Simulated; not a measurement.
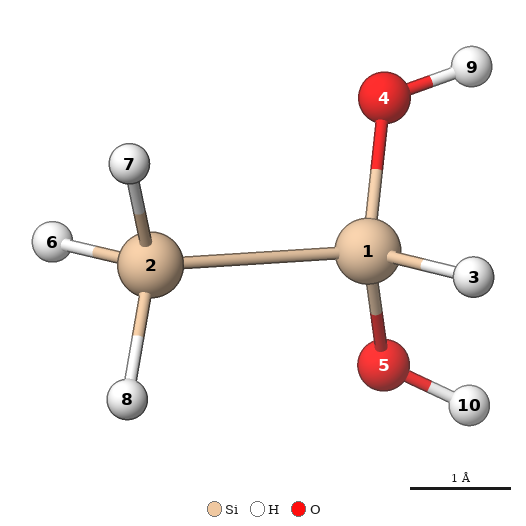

The atoms are numbered. The geometry was computed by an optimisation with PBE0-D4/def2-TZVP.

> How are the neighbours of atom 4 arranged?

O4 has 2 neighbours (Si1 at 1.65, H9 at 0.96 Å); the arrangement is bent.

> How are the neighbours of atom 5 arranged?

O5 has 2 neighbours (Si1 at 1.65, H10 at 0.96 Å); the arrangement is bent.

> Describe the coordination of atom 2.

Si2 has 4 neighbours (Si1 at 2.34, H6 at 1.49, H7 at 1.49, H8 at 1.49 Å); the arrangement is tetrahedral.

> Describe the coordination of atom 1.

Si1 has 4 neighbours (Si2 at 2.34, H3 at 1.50, O4 at 1.65, O5 at 1.65 Å); the arrangement is tetrahedral.

Run time: the PBE0-D4/def2-TZVP run behind this (10 atoms in its input) took 2.6 min on 4 threads of Arm Neoverse V1. The host was shared, so the time is rough. The program was a development build.
